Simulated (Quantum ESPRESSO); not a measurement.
# The band structure of 2H-WTe₂, 1 layer

2H-WTe₂, 1 layer, a = 3.567 Å in the plane. The bands below were calculated in Quantum ESPRESSO with the PBE functional. Dots are the computed points. Zero is the top of the valence band.

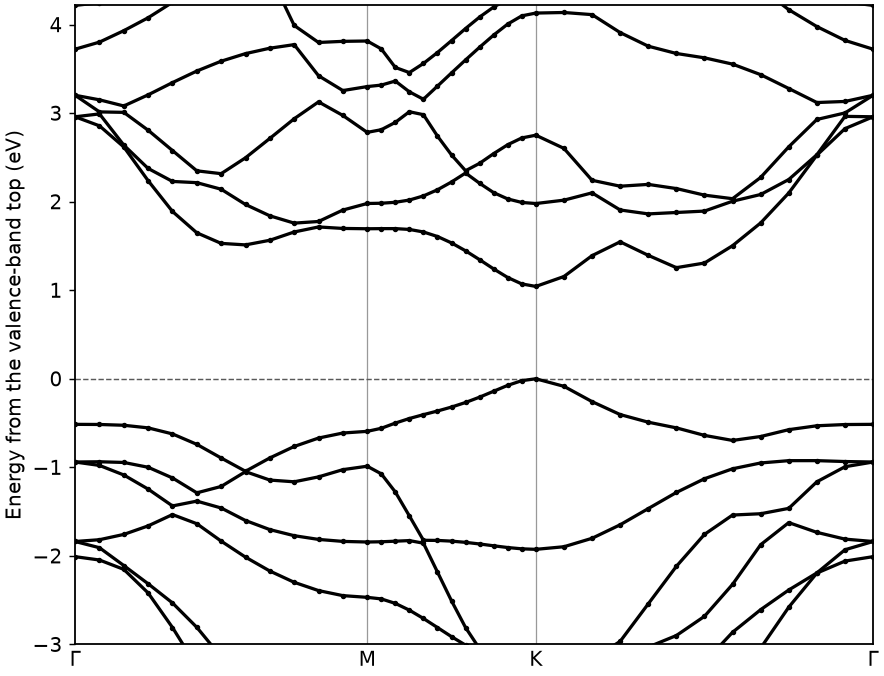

Both band edges lie at K on this path. The gap is 1.04 eV and direct on this path, to within 0.01 eV. Gaps from PBE tend to fall short of measured ones, often by a third or more. Spin–orbit coupling is left out.

| point | highest filled (eV) | lowest empty (eV) | difference (eV) |
| --- | --- | --- | --- |
| Γ | −0.51 | 2.96 | 3.47 |
| M | −0.59 | 1.69 | 2.29 |
| K | 0.00 | 1.04 | 1.04 |

Measured cost of this study's runs, whether or not they are used above (Quantum ESPRESSO's pw.x, PBE, Te2W, 3 atoms, cutoff 40 Ry), all on 4 MPI ranks of Arm Neoverse V1, shared host:

| run | k-mesh | wall time |
| --- | --- | --- |
| SCF | 12×12×1 | 18 s |
| bands at fixed density | – | 18 s |

Each time is that of one step. Some steps read the files of earlier runs, which need not all be listed here.

[This study's Quantum ESPRESSO runs used version 7.5.]
